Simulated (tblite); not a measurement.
# Run report: C₃H₁₀GeO, geometry relaxation

- system: C₃H₁₀GeO
- method: GFN2-xTB geometry optimisation, gas phase (tblite 0.8.0)

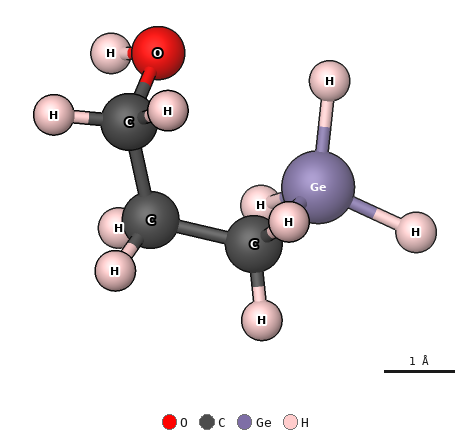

**Figure 1.** The starting structure (ball-and-stick view, seen at a tilt). Sticks mark near contacts. Bond lengths as drawn: C–C 1.52 to 1.54 Å, C–Ge 1.96 Å, C–H 1.10 to 1.12 Å, C–O 1.40 Å, Ge–H 1.55 Å and H–O 1.00 Å.

Key numbers:

- outcome: converged
- total energy: −476.1631 eV
- hardware: 1 CPU thread, shared host
- wall time: 0.56 s
- peak memory: 0.18 GiB

Input file:
```
{"job": {"xc": "GFN2-xTB", "basis": "xTB", "kind": "relax"}, "charge": 0, "multiplicity": 1}
O     -1.456100     0.565800     1.130200
C     -1.618400    -0.401500     0.125500
C     -0.513300    -0.283200    -0.934600
C      0.866200    -0.694700    -0.451000
Ge     1.725900     0.681300     0.641800
H     -1.757400     1.429900     0.728300
H     -2.613800    -0.303600    -0.346500
H     -1.564700    -1.407500     0.608100
H     -0.796200    -0.949300    -1.781800
H     -0.496300     0.756800    -1.331500
H      0.807000    -1.647200     0.139500
H      1.514500    -0.888800    -1.321400
H      1.616700     2.048000    -0.084800
H      3.225000     0.317300     0.824600
H      1.056400     0.784700     2.031700
```

The first line tells a small driver script what to run in tblite; the rest is the geometry in Å.

Command:
```bash
OMP_NUM_THREADS=1 python <driver script> task.json out
```

The program's output:
```
step      E/eV     max force
  0    -475.86443    1.430
  1    -475.95299    0.565
  2    -475.98469    0.452
  3    -476.01263    0.396
  4    -476.02050    0.337
  5    -476.02854    0.230
  6    -476.03292    0.287
  7    -476.03972    0.289
  8    -476.04442    0.264
  9    -476.04841    0.157
 10    -476.05196    0.190
 11    -476.05660    0.241
 12    -476.06157    0.195
 13    -476.06575    0.139
 14    -476.06917    0.138
 15    -476.07291    0.167
 16    -476.07769    0.216
 17    -476.08305    0.186
 18    -476.08744    0.161
 19    -476.09049    0.126
 20    -476.09318    0.154
 21    -476.09628    0.148
 22    -476.09936    0.149
 23    -476.10223    0.151
 24    -476.10540    0.146
 25    -476.10946    0.188
 26    -476.11370    0.161
 27    -476.11682    0.122
 28    -476.11889    0.099
 29    -476.12099    0.123
 30    -476.12404    0.163
 31    -476.12802    0.200
 32    -476.13197    0.182
 33    -476.13508    0.105
 34    -476.13745    0.107
 35    -476.13944    0.106
 36    -476.14119    0.126
 37    -476.14277    0.098
 38    -476.14427    0.097
 39    -476.14577    0.109
 40    -476.14722    0.101
 41    -476.14852    0.099
 42    -476.14972    0.094
 43    -476.15093    0.091
 44    -476.15201    0.070
 45    -476.15289    0.078
 46    -476.15386    0.089
 47    -476.15491    0.082
 48    -476.15594    0.073
 49    -476.15671    0.067
 50    -476.15720    0.051
 51    -476.15754    0.046
 52    -476.15782    0.045
 53    -476.15808    0.044
 54    -476.15834    0.046
 55    -476.15860    0.048
 56    -476.15880    0.030
 57    -476.15880    0.030
 58    -476.15886    0.019
 59    -476.15896    0.018
 60    -476.15899    0.020
 61    -476.15910    0.025
 62    -476.15917    0.022
 63    -476.15926    0.024
 64    -476.15937    0.031
 65    -476.15950    0.030
 66    -476.15961    0.029
 67    -476.15972    0.027
 68    -476.15984    0.028
 69    -476.15999    0.035
 70    -476.16012    0.027
 71    -476.16020    0.021
 72    -476.16027    0.022
 73    -476.16037    0.042
 74    -476.16053    0.055
 75    -476.16073    0.050
 76    -476.16088    0.028
 77    -476.16099    0.028
 78    -476.16111    0.034
 79    -476.16127    0.053
 80    -476.16149    0.057
 81    -476.16170    0.036
 82    -476.16182    0.024
 83    -476.16191    0.022
 84    -476.16199    0.025
 85    -476.16208    0.023
 86    -476.16217    0.029
 87    -476.16225    0.022
 88    -476.16231    0.020
 89    -476.16235    0.016
 90    -476.16238    0.015
 91    -476.16242    0.021
 92    -476.16247    0.021
 93    -476.16252    0.026
 94    -476.16258    0.020
 95    -476.16262    0.014
 96    -476.16266    0.016
 97    -476.16270    0.018
 98    -476.16275    0.021
 99    -476.16279    0.013
100    -476.16283    0.016
101    -476.16286    0.015
102    -476.16288    0.014
103    -476.16290    0.013
104    -476.16293    0.012
105    -476.16295    0.012
106    -476.16296    0.011
107    -476.16298    0.010
108    -476.16299    0.011
109    -476.16301    0.010
110    -476.16303    0.012
111    -476.16304    0.011
112    -476.16305    0.007
113    -476.16306    0.009
114    -476.16307    0.009
115    -476.16309    0.010
116    -476.16310    0.008
117    -476.16310    0.005
118    -476.16310    0.005
119    -476.16311    0.005
120    -476.16311    0.004
121    -476.16311    0.003
```

Trajectory as extended XYZ (Å, eV, eV/Å), 12 frames, from step=0 to step=121:
```
15
Properties=species:S:1:pos:R:3:forces:R:3 step=0 energy=-475.86443
O    -1.4561    0.5658    1.1302   -0.5050   1.1820  -0.5590
C    -1.6184   -0.4015    0.1255    0.2550  -0.4940  -0.0740
C    -0.5133   -0.2832   -0.9346   -0.5300  -0.3710  -0.9300
C     0.8662   -0.6947   -0.4510    0.0970  -0.6140   0.2540
Ge    1.7259    0.6813    0.6418    0.0580   0.4240   0.7350
H    -1.7574    1.4299    0.7283    0.5630  -1.0880   0.7370
H    -2.6138   -0.3036   -0.3465    0.2360  -0.0630   0.0650
H    -1.5647   -1.4075    0.6081    0.0090   0.6950  -0.1850
H    -0.7962   -0.9493   -1.7818    0.0360   0.3570   0.3550
H    -0.4963    0.7568   -1.3315    0.0240  -0.5130   0.2630
H     0.8070   -1.6472    0.1395    0.0060   0.7000  -0.5660
H     1.5145   -0.8888   -1.3214   -0.2310  -0.0190   0.2300
H     1.6167    2.0480   -0.0848    0.1050  -0.5190   0.3390
H     3.2250    0.3173    0.8246   -0.5860   0.2590  -0.0510
H     1.0564    0.7847    2.0317    0.4640   0.0640  -0.6130
15
Properties=species:S:1:pos:R:3:forces:R:3 step=11 energy=-476.05660
O    -1.4052    0.5713    1.1038    0.0810   0.0290   0.0440
C    -1.5999   -0.4014    0.1034    0.0220   0.0420   0.0230
C    -0.5389   -0.3202   -0.9884    0.1040  -0.0340   0.0180
C     0.8375   -0.7111   -0.4662    0.1180   0.1660   0.1280
Ge    1.6649    0.6751    0.6887    0.0450  -0.0130  -0.1280
H    -1.6758    1.4364    0.7780    0.0510  -0.0310  -0.0760
H    -2.5954   -0.3169   -0.3503   -0.0710   0.0520   0.0790
H    -1.5343   -1.3592    0.6263   -0.0010  -0.0210  -0.0640
H    -0.8278   -0.9744   -1.8109   -0.0550  -0.0810  -0.0540
H    -0.5067    0.7073   -1.3665   -0.0120  -0.0490  -0.0450
H     0.7783   -1.6468    0.0940   -0.0200   0.0100  -0.1220
H     1.5149   -0.8736   -1.3107   -0.0570  -0.0010   0.0700
H     1.6265    2.0045   -0.0115   -0.1030  -0.0180   0.0310
H     3.1341    0.3790    0.8320   -0.0430  -0.0420   0.0070
H     1.1234    0.8382    2.0563   -0.0600  -0.0100   0.0920
15
Properties=species:S:1:pos:R:3:forces:R:3 step=22 energy=-476.09936
O    -1.2546    0.5832    1.0768    0.0220   0.1010   0.0750
C    -1.5678   -0.3790    0.0994   -0.0360   0.0060   0.0800
C    -0.5516   -0.3557   -1.0330    0.0240  -0.0480   0.0050
C     0.8229   -0.6975   -0.4778    0.0550   0.0420   0.0460
Ge    1.5852    0.6714    0.7363    0.0030  -0.0140  -0.0160
H    -1.5014    1.4502    0.7400    0.0460   0.0440   0.0110
H    -2.5926   -0.2313   -0.2571   -0.0450  -0.0040  -0.1420
H    -1.5158   -1.3453    0.6043   -0.0230  -0.0390   0.0600
H    -0.8455   -1.0813   -1.7926   -0.0330  -0.0270  -0.0550
H    -0.5407    0.6388   -1.4905    0.0190  -0.0350  -0.0030
H     0.7674   -1.6615    0.0345    0.0850   0.0500  -0.0950
H     1.5389   -0.7934   -1.2989   -0.0580  -0.0650   0.0190
H     1.4798    2.0077    0.0646   -0.0170   0.0380   0.0030
H     3.0595    0.3724    0.8373    0.0040   0.0440  -0.0280
H     1.1120    0.8293    2.1349   -0.0440  -0.0930   0.0400
15
Properties=species:S:1:pos:R:3:forces:R:3 step=33 energy=-476.13508
O    -1.2079    0.6377    1.0589    0.0270   0.0880   0.0340
C    -1.5641   -0.3376    0.1103   -0.0290   0.0300   0.0780
C    -0.5511   -0.4115   -1.0281   -0.0640  -0.0480   0.0430
C     0.8454   -0.7014   -0.4993   -0.0190  -0.0110  -0.0390
Ge    1.5327    0.6641    0.7545    0.0470   0.0080   0.0930
H    -1.3216    1.5132    0.6767   -0.0600   0.0390  -0.0630
H    -2.5736   -0.1462   -0.2767    0.0010   0.0050  -0.0450
H    -1.5832   -1.2763    0.6687    0.0500  -0.0510  -0.0600
H    -0.8729   -1.1951   -1.7167    0.0170   0.0100  -0.0850
H    -0.5473    0.5452   -1.5634   -0.0140  -0.0760   0.0160
H     0.8715   -1.6869   -0.0335   -0.0570   0.0140   0.0690
H     1.5413   -0.7468   -1.3383    0.0230   0.0370  -0.0620
H     1.3225    2.0442    0.1931   -0.0320  -0.0580   0.0430
H     3.0274    0.4787    0.8016    0.0550   0.0310  -0.0180
H     1.0764    0.6267    2.1703    0.0540  -0.0190  -0.0020
15
Properties=species:S:1:pos:R:3:forces:R:3 step=44 energy=-476.15201
O    -1.1963    0.6983    1.0202   -0.0360   0.0010  -0.0330
C    -1.5642   -0.3156    0.1140    0.0090   0.0070  -0.0030
C    -0.5564   -0.4323   -1.0260   -0.0220   0.0000   0.0290
C     0.8486   -0.7043   -0.5020   -0.0280  -0.0040  -0.0410
Ge    1.5443    0.6410    0.7791   -0.0350   0.0270  -0.0380
H    -1.3291    1.5514    0.5949   -0.0120   0.0310   0.0040
H    -2.5706   -0.1292   -0.2881    0.0310  -0.0260   0.0470
H    -1.5836   -1.2399    0.6966    0.0230   0.0160  -0.0120
H    -0.8786   -1.2346   -1.6970    0.0340   0.0440   0.0150
H    -0.5621    0.5071   -1.5911    0.0320  -0.0590   0.0200
H     0.8859   -1.6895   -0.0343   -0.0360   0.0030  -0.0090
H     1.5280   -0.7343   -1.3558    0.0620  -0.0090   0.0160
H     1.2380    2.0272    0.2993   -0.0020   0.0380   0.0160
H     3.0535    0.5574    0.7659   -0.0320  -0.0380  -0.0220
H     1.1383    0.5053    2.2023    0.0120  -0.0310   0.0120
15
Properties=species:S:1:pos:R:3:forces:R:3 step=55 energy=-476.15860
O    -1.2060    0.7377    0.9936    0.0210   0.0060  -0.0060
C    -1.5536   -0.3068    0.1148   -0.0020  -0.0010  -0.0040
C    -0.5543   -0.4311   -1.0309    0.0260  -0.0050   0.0110
C     0.8457   -0.7067   -0.5017    0.0240   0.0080   0.0010
Ge    1.5353    0.6423    0.7799   -0.0190  -0.0400  -0.0190
H    -1.3745    1.5795    0.5577    0.0000  -0.0050  -0.0040
H    -2.5678   -0.1579   -0.2763   -0.0290  -0.0080   0.0010
H    -1.5413   -1.2173    0.7182    0.0160   0.0060   0.0050
H    -0.8766   -1.2351   -1.6982   -0.0050   0.0230   0.0090
H    -0.5513    0.5037   -1.6009   -0.0060  -0.0190   0.0060
H     0.8688   -1.6888   -0.0245   -0.0040   0.0310  -0.0130
H     1.5421   -0.7475   -1.3419   -0.0100  -0.0110  -0.0040
H     1.2139    2.0432    0.3590    0.0040   0.0060   0.0050
H     3.0417    0.5524    0.7217    0.0060   0.0020   0.0070
H     1.1735    0.4406    2.2078   -0.0220   0.0040   0.0030
15
Properties=species:S:1:pos:R:3:forces:R:3 step=66 energy=-476.15961
O    -1.1996    0.7455    0.9879   -0.0030   0.0050  -0.0060
C    -1.5482   -0.3066    0.1187   -0.0050  -0.0050   0.0010
C    -0.5550   -0.4302   -1.0324    0.0120  -0.0030   0.0120
C     0.8478   -0.7044   -0.5105    0.0080   0.0020   0.0180
Ge    1.5333    0.6382    0.7795   -0.0100  -0.0050  -0.0060
H    -1.3746    1.5835    0.5473   -0.0010   0.0000  -0.0060
H    -2.5678   -0.1690   -0.2637   -0.0110   0.0070  -0.0070
H    -1.5265   -1.2123    0.7287    0.0280  -0.0060   0.0060
H    -0.8788   -1.2341   -1.6986   -0.0110   0.0160   0.0040
H    -0.5576    0.5053   -1.6009    0.0000  -0.0170  -0.0030
H     0.8705   -1.6836   -0.0289   -0.0050  -0.0080  -0.0120
H     1.5400   -0.7532   -1.3538   -0.0040   0.0220   0.0130
H     1.2195    2.0422    0.3639    0.0020   0.0110  -0.0050
H     3.0407    0.5504    0.7375    0.0010  -0.0120   0.0050
H     1.1520    0.4362    2.2034    0.0000  -0.0070  -0.0140
15
Properties=species:S:1:pos:R:3:forces:R:3 step=77 energy=-476.16099
O    -1.2003    0.7689    0.9752   -0.0100  -0.0020  -0.0120
C    -1.5386   -0.3061    0.1303   -0.0010  -0.0060  -0.0030
C    -0.5582   -0.4287   -1.0317   -0.0030  -0.0010   0.0070
C     0.8489   -0.6996   -0.5205   -0.0030   0.0000   0.0020
Ge    1.5260    0.6332    0.7814    0.0060   0.0020   0.0090
H    -1.3811    1.5944    0.5139   -0.0100   0.0030  -0.0050
H    -2.5680   -0.1999   -0.2371    0.0100   0.0130  -0.0050
H    -1.4826   -1.2011    0.7538    0.0060   0.0080   0.0140
H    -0.8923   -1.2331   -1.6924    0.0180   0.0140  -0.0070
H    -0.5643    0.5061   -1.6007   -0.0240  -0.0130  -0.0080
H     0.8785   -1.6854   -0.0535    0.0180  -0.0070  -0.0050
H     1.5408   -0.7284   -1.3646   -0.0130  -0.0010  -0.0070
H     1.2406    2.0419    0.3571   -0.0010  -0.0130   0.0140
H     3.0326    0.5229    0.7729    0.0030  -0.0090  -0.0080
H     1.1136    0.4228    2.1940    0.0050   0.0120   0.0140
15
Properties=species:S:1:pos:R:3:forces:R:3 step=88 energy=-476.16231
O    -1.2059    0.7993    0.9532   -0.0040  -0.0040  -0.0070
C    -1.5314   -0.3048    0.1411   -0.0020  -0.0030   0.0010
C    -0.5627   -0.4321   -1.0295   -0.0070   0.0040   0.0000
C     0.8506   -0.6922   -0.5313   -0.0030   0.0000  -0.0030
Ge    1.5226    0.6212    0.7920    0.0130   0.0140   0.0060
H    -1.4036    1.6081    0.4698   -0.0010   0.0030  -0.0020
H    -2.5669   -0.2291   -0.2163    0.0050   0.0020   0.0060
H    -1.4453   -1.1801    0.7884   -0.0100  -0.0040   0.0020
H    -0.8944   -1.2397   -1.6871   -0.0050   0.0000   0.0100
H    -0.5840    0.5004   -1.6014    0.0010  -0.0020  -0.0170
H     0.8999   -1.6883   -0.0881    0.0090  -0.0030   0.0010
H     1.5363   -0.6910   -1.3810    0.0020  -0.0040  -0.0030
H     1.2610    2.0337    0.3698    0.0090   0.0030   0.0060
H     3.0275    0.4804    0.7970   -0.0090   0.0050   0.0010
H     1.0920    0.4222    2.2013    0.0010  -0.0120   0.0000
15
Properties=species:S:1:pos:R:3:forces:R:3 step=99 energy=-476.16279
O    -1.2094    0.8135    0.9423    0.0120   0.0040   0.0000
C    -1.5305   -0.3022    0.1449    0.0010   0.0000   0.0030
C    -0.5668   -0.4372   -1.0288    0.0030   0.0020  -0.0050
C     0.8519   -0.6854   -0.5386    0.0060   0.0050   0.0100
Ge    1.5230    0.6196    0.7956    0.0110   0.0030   0.0070
H    -1.4136    1.6145    0.4487    0.0060   0.0050   0.0020
H    -2.5680   -0.2361   -0.2081   -0.0010  -0.0030  -0.0040
H    -1.4372   -1.1696    0.8015   -0.0030  -0.0050   0.0060
H    -0.8998   -1.2531   -1.6748    0.0010  -0.0110   0.0010
H    -0.5954    0.4876   -1.6124   -0.0040   0.0090  -0.0090
H     0.9153   -1.6831   -0.1004   -0.0030  -0.0040   0.0000
H     1.5337   -0.6739   -1.3916   -0.0040   0.0020   0.0010
H     1.2795    2.0399    0.3899   -0.0100  -0.0020   0.0040
H     3.0274    0.4696    0.8089   -0.0120  -0.0030  -0.0040
H     1.0855    0.4039    2.2010   -0.0030  -0.0030  -0.0100
15
Properties=species:S:1:pos:R:3:forces:R:3 step=110 energy=-476.16303
O    -1.2050    0.8216    0.9363    0.0040   0.0050   0.0020
C    -1.5280   -0.2992    0.1471    0.0020  -0.0010  -0.0020
C    -0.5684   -0.4407   -1.0294    0.0050  -0.0010  -0.0030
C     0.8529   -0.6802   -0.5422    0.0020   0.0000   0.0050
Ge    1.5215    0.6195    0.7981   -0.0110  -0.0040  -0.0020
H    -1.4099    1.6201    0.4389    0.0030   0.0010  -0.0030
H    -2.5666   -0.2371   -0.2030   -0.0060   0.0020  -0.0030
H    -1.4322   -1.1622    0.8094    0.0040  -0.0040   0.0020
H    -0.8995   -1.2649   -1.6661   -0.0050  -0.0010  -0.0010
H    -0.6037    0.4784   -1.6222   -0.0010   0.0020   0.0000
H     0.9213   -1.6790   -0.1068    0.0050  -0.0020  -0.0010
H     1.5332   -0.6632   -1.3963   -0.0050   0.0000   0.0020
H     1.2777    2.0430    0.4040    0.0000  -0.0070   0.0040
H     3.0243    0.4627    0.8113    0.0000   0.0060   0.0010
H     1.0779    0.3891    2.1990    0.0040   0.0020  -0.0010
15
Properties=species:S:1:pos:R:3:forces:R:3 step=121 energy=-476.16311
O    -1.2011    0.8247    0.9336   -0.0020   0.0000   0.0000
C    -1.5269   -0.2976    0.1474   -0.0020  -0.0010   0.0020
C    -0.5691   -0.4430   -1.0300   -0.0020   0.0010   0.0010
C     0.8528   -0.6804   -0.5433   -0.0020   0.0000  -0.0020
Ge    1.5181    0.6180    0.8000    0.0000  -0.0010  -0.0010
H    -1.4033    1.6222    0.4335    0.0010   0.0000  -0.0020
H    -2.5662   -0.2348   -0.2010   -0.0010   0.0010  -0.0010
H    -1.4304   -1.1593    0.8113    0.0000  -0.0010   0.0030
H    -0.9023   -1.2690   -1.6635    0.0030   0.0000   0.0010
H    -0.6054    0.4743   -1.6255    0.0010   0.0020   0.0000
H     0.9249   -1.6802   -0.1107    0.0000   0.0000  -0.0010
H     1.5322   -0.6592   -1.3978    0.0020   0.0000   0.0010
H     1.2726    2.0423    0.4111   -0.0010  -0.0010   0.0000
H     3.0216    0.4663    0.8117    0.0020   0.0010   0.0000
H     1.0782    0.3838    2.2013    0.0000  -0.0010   0.0000
```

Hardware: one thread of Intel Xeon Platinum 8581C. The machine was shared with other jobs.
